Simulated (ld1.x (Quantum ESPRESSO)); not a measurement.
## Pseudopotential generation for Ac

System: actinium (Ac, Z = 89), core [Xe] 4f14 5d10, reference valence 5f0 6s2 6p6 6d1 7s1 7p1, valence charge 11.
Method: ultrasoft potential, PBE, non-relativistic, made with ld1.x (Quantum ESPRESSO) 7.5.

**Input**
```
 &input
   title='Ac', zed=89., rel=0, dft='PBE', iswitch=3,
   config='[Rn] 5f0 6d1 7s1 7p1',
   nld=4, rlderiv=4.20, eminld=-4.0, emaxld=5.0, deld=0.02
 /
 &inputp
   pseudotype=3, tm=.true., lloc=-1, rcloc=1.90,
   nlcc=.false.,
   file_pseudopw='Ac.UPF', file_wfcaegen='ae.wfc', file_wfcncgen='nc.wfc', file_beta='beta', file_chi='chi', file_wfcusgen='us.wfc'
 /
8
6S  1  0   2.00   0.00  2.25  2.60  0.0
7S  2  0   1.00   0.00  2.25  2.60  0.0
6P  2  1   6.00   0.00  2.70  3.40  0.0
7P  3  1   1.00   0.00  2.70  3.40  0.0
6D  3  2   1.00   0.00  3.55  3.85  0.0
6D  3  2   0.00   0.30  3.55  3.85  0.0
5F  4  3   0.00   0.00  1.95  2.10  0.0
5F  4  3   0.00   3.95  1.95  2.10  0.0
 &test
   configts(1)='5f0 6s2 6p6 6d1 7s1 7p1'
 /
```

Launched with:
```bash
ld1.x < Ac.in > Ac.out
```

**Output**
```
     Program LD1 v.7.5
     --------------------------- All-electron run ----------------------------

     Ac

     atomic number is 89.00
     dft =PBE   lsd =0 sic =0 latt =0  beta=0.20 tr2=1.0E-14
     Exchange-correlation= PBE
                           (   1   4   3   4   0   0   0)
     mesh =1289 r(mesh) = 100.62127 a.u. xmin = -7.00 dx = 0.01250
     1 Ry =  13.60569312 eV

     n l     nl                  e(Ry)          e(Ha)          e(eV)
     1 0     1S 1( 2.00)     -6890.5529     -3445.2765    -93750.7488
     2 0     2S 1( 2.00)     -1185.8775      -592.9387    -16134.6851
     2 1     2P 1( 6.00)     -1145.8434      -572.9217    -15589.9941
     3 0     3S 1( 2.00)      -294.8327      -147.4163     -4011.4032
     3 1     3P 1( 6.00)      -275.4152      -137.7076     -3747.2140
     4 0     4S 1( 2.00)       -72.4816       -36.2408      -986.1626
     4 1     4P 1( 6.00)       -63.6480       -31.8240      -865.9750
     3 2     3D 1(10.00)      -239.1519      -119.5760     -3253.8280
     5 0     5S 1( 2.00)       -15.5094        -7.7547      -211.0161
     5 1     5P 1( 6.00)       -12.2046        -6.1023      -166.0517
     4 2     4D 1(10.00)       -47.2236       -23.6118      -642.5099
     6 0     6S 1( 2.00)        -2.4481        -1.2240       -33.3078
     5 2     5D 1(10.00)        -6.5088        -3.2544       -88.5571
     4 3     4F 1(14.00)       -24.6019       -12.3010      -334.7261
     6 1     6P 1( 6.00)        -1.5463        -0.7731       -21.0383
     5 3     5F 1( 0.00)        -0.4691        -0.2346        -6.3826
     6 2     6D 1( 1.00)        -0.3199        -0.1600        -4.3528
     7 0     7S 1( 1.00)        -0.2788        -0.1394        -3.7936
     7 1     7P 1( 1.00)        -0.1347        -0.0674        -1.8332

     final scf error:  3.8E-15 reached in  29 iterations

     Etot =  -47452.092469 Ry,  -23726.046234 Ha, -645618.608172 eV

     Ekin =   47442.143242 Ry,   23721.071621 Ha,  645483.242044 eV
     Encl = -112589.475859 Ry,  -56294.737930 Ha,-1531857.857422 eV
     Eh   =   18519.929381 Ry,    9259.964691 Ha,  251976.475821 eV
     Exc  =    -824.689232 Ry,    -412.344616 Ha,  -11220.468615 eV

     normalization and overlap integrals

     s(1S/1S) =  1.000000  <r> =   0.0170  <r2> =    0.0004  r(max) =   0.0112
     s(2S/2S) =  1.000000  <r> =   0.0712  <r2> =    0.0059  r(max) =   0.0607
     s(2P/2P) =  1.000000  <r> =   0.0601  <r2> =    0.0044  r(max) =   0.0473
     s(3S/3S) =  1.000000  <r> =   0.1779  <r2> =    0.0360  r(max) =   0.1651
     s(3P/3P) =  1.000000  <r> =   0.1688  <r2> =    0.0329  r(max) =   0.1551
     s(4S/4S) =  1.000000  <r> =   0.3822  <r2> =    0.1643  r(max) =   0.3629
     s(4P/4P) =  1.000000  <r> =   0.3824  <r2> =    0.1656  r(max) =   0.3584
     s(3D/3D) =  1.000000  <r> =   0.1465  <r2> =    0.0250  r(max) =   0.1208
     s(5S/5S) =  1.000000  <r> =   0.8024  <r2> =    0.7184  r(max) =   0.7587
     s(5P/5P) =  1.000000  <r> =   0.8411  <r2> =    0.7930  r(max) =   0.7877
     s(4D/4D) =  1.000000  <r> =   0.3805  <r2> =    0.1664  r(max) =   0.3495
     s(6S/6S) =  1.000000  <r> =   1.7983  <r2> =    3.6061  r(max) =   1.6468
     s(5D/5D) =  1.000000  <r> =   0.9511  <r2> =    1.0264  r(max) =   0.8597
     s(4F/4F) =  1.000000  <r> =   0.3719  <r2> =    0.1622  r(max) =   0.2971
     s(6P/6P) =  1.000000  <r> =   2.0264  <r2> =    4.6086  r(max) =   1.8200
     s(5F/5F) =  1.000000  <r> =   1.5524  <r2> =    2.9727  r(max) =   1.1319
     s(6D/6D) =  1.000000  <r> =   3.0861  <r2> =   11.1677  r(max) =   2.4263
     s(7S/7S) =  1.000000  <r> =   4.8168  <r2> =   26.0570  r(max) =   4.2054
     s(7P/7P) =  1.000000  <r> =   6.1060  <r2> =   42.1175  r(max) =   5.2665

     ------------------------ End of All-electron run ------------------------

     --------------------- Generating US pseudopotential ---------------------

      Generating local potential from pseudized AE potential:
      Matching radius rcloc =   1.9000

      Local pseudo, rcloc= 1.890 Estimated cut-off energy=     6.93 Ry

      Wfc   6S  rcut= 2.251  Using Troullier-Martins method
      Wfc-us  6S rcutus= 2.615  Estimated cut-off energy=     7.96 Ry

      Wfc   7S  rcut= 2.251  Using Troullier-Martins method
      Wfc-us  7S rcutus= 2.615  Estimated cut-off energy=    15.49 Ry

      Wfc   6P  rcut= 2.681  Using Troullier-Martins method
      Wfc-us  6P rcutus= 3.358  Estimated cut-off energy=     7.74 Ry

      Wfc   7P  rcut= 2.681  Using Troullier-Martins method
      Wfc-us  7P rcutus= 3.358  Estimated cut-off energy=    14.36 Ry

      Wfc   6D  rcut= 3.530  Using Troullier-Martins method
      Wfc-us  6D rcutus= 3.805  Estimated cut-off energy=     8.08 Ry

      Wfc   6D  rcut= 3.530  Using Troullier-Martins method
      Wfc-us  6D rcutus= 3.805  Estimated cut-off energy=    13.49 Ry

      Wfc   5F  rcut= 1.937  Using Troullier-Martins method
      Wfc-us  5F rcutus= 2.088  Estimated cut-off energy=    36.45 Ry

      Wfc   5F  rcut= 1.937  Using Troullier-Martins method
      Wfc-us  5F rcutus= 2.088  Estimated cut-off energy=    34.05 Ry

     ------------------- End of pseudopotential generation -------------------

     --------------------------- All-electron run ----------------------------

     Ac

     atomic number is 89.00
     dft =PBE   lsd =0 sic =0 latt =0  beta=0.20 tr2=1.0E-14
     Exchange-correlation= PBE
                           (   1   4   3   4   0   0   0)
     mesh =1289 r(mesh) = 100.62127 a.u. xmin = -7.00 dx = 0.01250
     1 Ry =  13.60569312 eV

     n l     nl                  e(Ry)          e(Ha)          e(eV)
     1 0     1S 1( 2.00)     -6890.5529     -3445.2765    -93750.7488
     2 0     2S 1( 2.00)     -1185.8775      -592.9387    -16134.6851
     2 1     2P 1( 6.00)     -1145.8434      -572.9217    -15589.9941
     3 0     3S 1( 2.00)      -294.8327      -147.4163     -4011.4032
     3 1     3P 1( 6.00)      -275.4152      -137.7076     -3747.2140
     4 0     4S 1( 2.00)       -72.4816       -36.2408      -986.1626
     4 1     4P 1( 6.00)       -63.6480       -31.8240      -865.9750
     3 2     3D 1(10.00)      -239.1519      -119.5760     -3253.8280
     5 0     5S 1( 2.00)       -15.5094        -7.7547      -211.0161
     5 1     5P 1( 6.00)       -12.2046        -6.1023      -166.0517
     4 2     4D 1(10.00)       -47.2236       -23.6118      -642.5099
     6 0     6S 1( 2.00)        -2.4481        -1.2240       -33.3078
     5 2     5D 1(10.00)        -6.5088        -3.2544       -88.5571
     4 3     4F 1(14.00)       -24.6019       -12.3010      -334.7261
     6 1     6P 1( 6.00)        -1.5463        -0.7731       -21.0383
     5 3     5F 1( 0.00)        -0.4691        -0.2346        -6.3826
     6 2     6D 1( 1.00)        -0.3199        -0.1600        -4.3528
     7 0     7S 1( 1.00)        -0.2788        -0.1394        -3.7936
     7 1     7P 1( 1.00)        -0.1347        -0.0674        -1.8332

     final scf error:  3.8E-15 reached in  29 iterations

     Etot =  -47452.092469 Ry,  -23726.046234 Ha, -645618.608172 eV

     Ekin =   47442.143242 Ry,   23721.071621 Ha,  645483.242044 eV
     Encl = -112589.475859 Ry,  -56294.737930 Ha,-1531857.857422 eV
     Eh   =   18519.929381 Ry,    9259.964691 Ha,  251976.475821 eV
     Exc  =    -824.689232 Ry,    -412.344616 Ha,  -11220.468615 eV

     normalization and overlap integrals

     s(1S/1S) =  1.000000  <r> =   0.0170  <r2> =    0.0004  r(max) =   0.0112
     s(2S/2S) =  1.000000  <r> =   0.0712  <r2> =    0.0059  r(max) =   0.0607
     s(2P/2P) =  1.000000  <r> =   0.0601  <r2> =    0.0044  r(max) =   0.0473
     s(3S/3S) =  1.000000  <r> =   0.1779  <r2> =    0.0360  r(max) =   0.1651
     s(3P/3P) =  1.000000  <r> =   0.1688  <r2> =    0.0329  r(max) =   0.1551
     s(4S/4S) =  1.000000  <r> =   0.3822  <r2> =    0.1643  r(max) =   0.3629
     s(4P/4P) =  1.000000  <r> =   0.3824  <r2> =    0.1656  r(max) =   0.3584
     s(3D/3D) =  1.000000  <r> =   0.1465  <r2> =    0.0250  r(max) =   0.1208
     s(5S/5S) =  1.000000  <r> =   0.8024  <r2> =    0.7184  r(max) =   0.7587
     s(5P/5P) =  1.000000  <r> =   0.8411  <r2> =    0.7930  r(max) =   0.7877
     s(4D/4D) =  1.000000  <r> =   0.3805  <r2> =    0.1664  r(max) =   0.3495
     s(6S/6S) =  1.000000  <r> =   1.7983  <r2> =    3.6061  r(max) =   1.6468
     s(5D/5D) =  1.000000  <r> =   0.9511  <r2> =    1.0264  r(max) =   0.8597
     s(4F/4F) =  1.000000  <r> =   0.3719  <r2> =    0.1622  r(max) =   0.2971
     s(6P/6P) =  1.000000  <r> =   2.0264  <r2> =    4.6086  r(max) =   1.8200
     s(5F/5F) =  1.000000  <r> =   1.5524  <r2> =    2.9727  r(max) =   1.1319
     s(6D/6D) =  1.000000  <r> =   3.0861  <r2> =   11.1677  r(max) =   2.4263
     s(7S/7S) =  1.000000  <r> =   4.8168  <r2> =   26.0570  r(max) =   4.2054
     s(7P/7P) =  1.000000  <r> =   6.1060  <r2> =   42.1175  r(max) =   5.2665

     ------------------------ End of All-electron run ------------------------

     Computing logarithmic derivative in   4.17926

 %%%%%%%%%%%%%%%%%%%%%%%%%%%%%%%%%%%%%%%%%%%%%%%%%%%%%%%%%%%%%%%%%%%%%%%%%%%%%%
     Error in routine chargeps (1):
     negative rho
 %%%%%%%%%%%%%%%%%%%%%%%%%%%%%%%%%%%%%%%%%%%%%%%%%%%%%%%%%%%%%%%%%%%%%%%%%%%%%%

     stopping ...
```

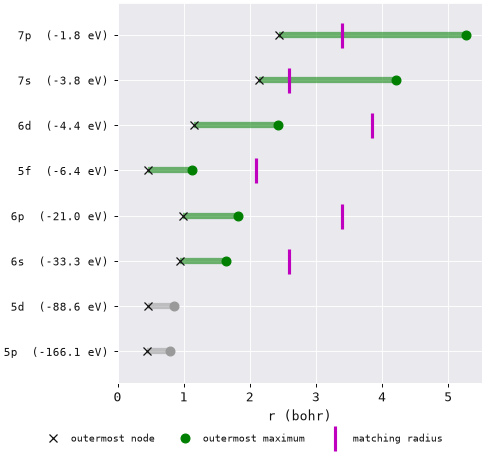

Figure 1. Outer shells of the all-electron reference atom: each bar runs from the outermost node (or the nucleus) to the outermost maximum of u(r); the tick is the radius chosen for the pseudo-wave. Shells without a tick have no pseudo-wave of their own. Levels, nodes and maxima are from ld1.x, non-relativistic.

- Radii against the shells: 6s: 2.60 bohr, outside the maximum; 6p: 3.40 bohr, outside the maximum; 5f: 2.10 bohr, outside the maximum; 6d: 3.85 bohr, outside the maximum; 7s: 2.60 bohr, between node and maximum; 7p: 3.40 bohr, between node and maximum.

**Outcome**

- outcome: ended with an error
- hardware: 1 CPU thread, shared host
- wall time: 0.64 s

**What went wrong**

The generator stopped with the message “chargeps: negative rho”. In words: the spherical valence density built from the smooth waves and the augmentation charge turned negative at some radius.
